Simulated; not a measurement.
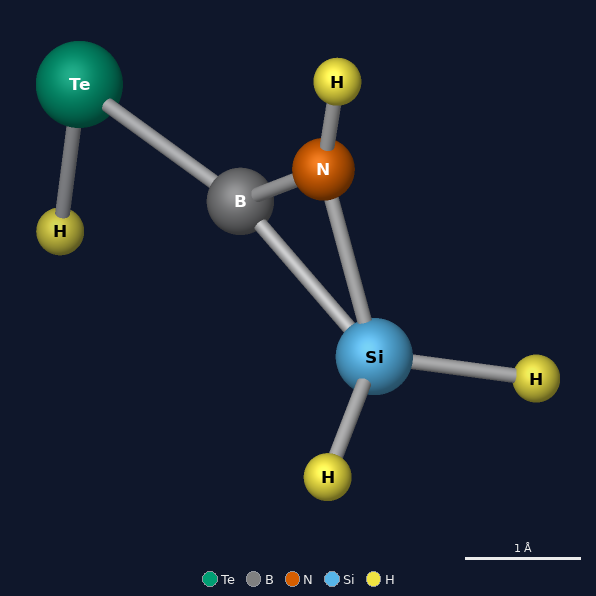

The picture shows the input geometry.

Input file:

```yaml
crystal:
  periodic: [false, false, false]
  atoms:
    - {symbol: Te, position_ang: [-0.483012, 2.607297, -0.647212]}
    - {symbol: B, position_ang: [0.002410, 0.602960, -0.114302]}
    - {symbol: N, position_ang: [1.089918, -0.058565, 0.428962]}
    - {symbol: Si, position_ang: [-0.117696, -1.298147, 0.161234]}
    - {symbol: H, position_ang: [-1.996090, 2.196234, -1.176784]}
    - {symbol: H, position_ang: [2.016266, 0.162431, 0.758407]}
    - {symbol: H, position_ang: [-0.652814, -1.944562, 1.385336]}
    - {symbol: H, position_ang: [0.233319, -2.324749, -0.851441]}
basis:
  gaussian: {orbitals: def2-SVP}
hamiltonian: {xc: {name: BLYP}, dispersion: d4}
md: {timestep: 0.5 fs, n_steps: 50, ensemble: nve, temperature: 700, initial_velocities: maxwell_boltzmann, seed: 965}
```

It was started with:

```sh
dft run in.yaml --threads 2 --pin off --events-out ev --progress --plain --max-ram 4352MiB
```

Result (its end):

```
mean field -17395.52487613 eV, -639.2737480876 hartree, gradient 1.2e-5 eV, S^2 0.000000; 1 other end points of the search recorded, 0 dependent functions left out
the calculation of the forces begins
reference -17395.52523000 eV, -639.2737610919 hartree; 27, 27 occupied and 65, 65 virtual orbitals, 1074 factors
md step    50: t =    25.00 fs  T =   476.5 K  F+E_penalty+E_count = -17395.95961061 eV  E_kin = 0.369580 eV  conserved = -17395.59003091 eV  (30 SCF iters, 3 dispersion substeps)
Total energy: -17395.95996447 eV, -639.2897372891 hartree
Atom 0 at    -0.475057     2.618154    -0.654638 Å, force    -0.793639    -0.302038    -0.063255 eV/Å
Atom 1 at    -0.110760     0.548865     0.043442 Å, force    -0.568501     1.742793    -1.009857 eV/Å
Atom 2 at     1.091519     0.027225     0.399922 Å, force     0.794267    -1.512744     0.577332 eV/Å
Atom 3 at    -0.120883    -1.368563     0.155531 Å, force     0.677796    -0.915437     0.487053 eV/Å
Atom 4 at    -2.103039     2.371107    -1.203863 Å, force     0.617163     0.039022     0.268424 eV/Å
Atom 5 at     2.085473     0.250739     0.591109 Å, force    -0.596789     0.005172    -0.098589 eV/Å
Atom 6 at    -0.453949    -2.159891     1.434220 Å, force     0.133617     0.378547    -0.453612 eV/Å
Atom 7 at     0.345427    -2.397068    -0.895120 Å, force    -0.263915     0.564687     0.292503 eV/Å
Dipole moment:     0.250459    -0.173718     0.062622 e Å
```

The calculation finished and met its thresholds.

The run behind this (8 atoms in its input) took 81 s of wall time on 2 threads of Arm Neoverse V1. The host was shared, and the program was a development build.
